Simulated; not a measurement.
System: W(110)-(2x2)-La, shortbridge site.

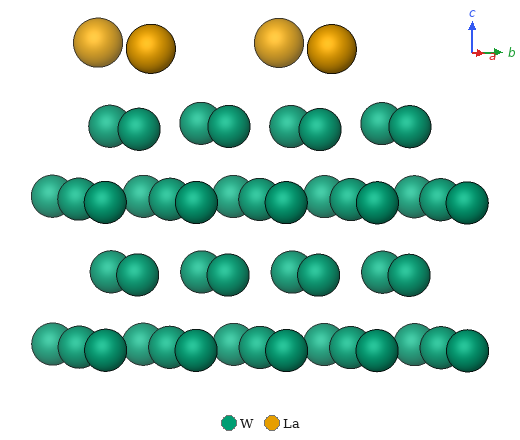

The structure (tungsten teal, lanthanum orange). 1×2×1 cells are drawn. Some periodic images of atoms are drawn too.

The cell holds 17 atoms: 16 W and 1 La. Its edges and angles: a = 5.473 Å, b = 5.473 Å, c = 27.209 Å, α = 90.0°, β = 90.0°, γ = 70.5°. Vacuum lies along c.

```
W La
1.0
     5.47328    0.00000    0.00000
     1.82443    5.16026    0.00000
     0.00000    0.00000   27.20886
W La
16 1
Cartesian
  0.0000 0.0000 8.5000
  0.9122 2.5801 8.5000
  2.7366 0.0000 8.5000
  3.6489 2.5801 8.5000
  1.8244 1.2901 10.7345
  2.7366 3.8702 10.7345
  4.5611 1.2901 10.7345
  5.4733 3.8702 10.7345
  0.0044 -0.0124 12.9716
  0.9078 2.5926 12.9716
  2.7381 -0.0134 12.9757
  3.6474 2.5935 12.9757
  1.8387 1.2405 15.1362
  2.7275 3.8478 15.2280
  4.5468 1.3396 15.1362
  5.4824 3.8926 15.2280
  0.4561 1.2901 17.6164
```

Computed with an electronic-structure code: plane-wave DFT, PBE-D3(BJ), built-in PAW; Tersoff-Hamann images. Run with cutoff 420 eV, 12×12×1 k-mesh, Fermi-Dirac occupations, smearing width 0.05 eV, surface W(110)-(2x2)-La, shortbridge site, biases (-0.1, -0.5, -1, 0.1, 0.5, 1) V, heights (2.5, 4) Å, PAW set soft 2. The in-plane cell was held at the value typed in, not relaxed. Spin-orbit coupling is left out, which matters for the bands of elements this heavy.

**Question.** What does the calculation give for the density of states against energy?

An odd count of 235 valence electrons without spin polarisation leaves states at the Fermi level. Distinct peaks of the density of states stand at -3.35, -2.97, -2.74, -1.46 and 1.56 eV; the one at 1.56 eV is strongest.

The density of states has structure finer than the step of the table below, so its rows give means over 0.5 eV, whole bins alone (the curve runs from -5 to 2.15 eV). Peaks (eV: height): -4.55: 21.4, -3.35: 32.5, -2.97: 27.2, -2.74: 29.2, -1.46: 26.1, 0.12: 20.0, 1.56: 72.7.

The density of states by energy, zero at the Fermi level; means over each step:

```
energy (eV)  density of states (states/eV a cell)
       -4.5                                  17.0
       -4.0                                  11.2
       -3.5                                  12.0
       -3.0                                  22.7
       -2.5                                  22.1
       -2.0                                  21.1
       -1.5                                  22.0
       -1.0                                  13.0
       -0.5                                  13.5
        0.0                                  13.6
        0.5                                  14.0
        1.0                                  20.1
        1.5                                  41.2
```

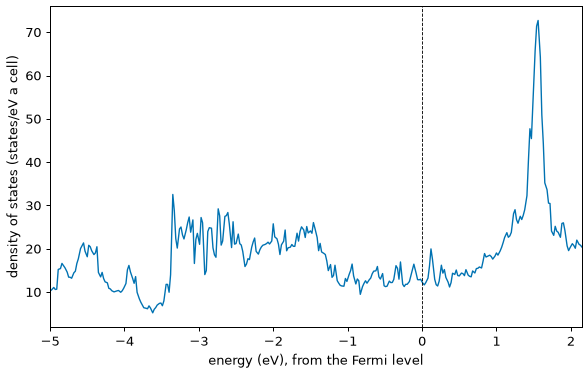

Density of states against energy.

Measured cost of this study's runs, whether or not they are used above (LaW16, 17 atoms), all on 4 threads of Arm Neoverse V1, shared host:

| run | level | k-mesh | cutoff | wall time |
| --- | --- | --- | --- | --- |
| relaxation of atoms | PBE-D3(BJ) | 6×6×1 | 420 eV | 13 min |
| SCF and DOS | PBE-D3(BJ) | 12×12×1 | 420 eV | 18 min |
| SCF | r2SCAN | 12×12×1 | 500 eV | 15 min |
| SCF | LDA | 12×12×1 | 420 eV | 8.2 min |
| SCF (altered settings) | PBE-D3(BJ) | 3×3×1 | 420 eV | 36 s |
| SCF (altered settings) | PBE-D3(BJ) | 12×12×1 | 420 eV | 8.6 min |

[Logs are printed without paths, hosts, clocks, repeated set-up lines and the standing remarks that a program may print on its own settings, such as how far it seeks lower states.]

[Hosts, paths, dates, database ids (printed as entryN), source tags and the programs' standing remarks are cut or masked in the printed files.]
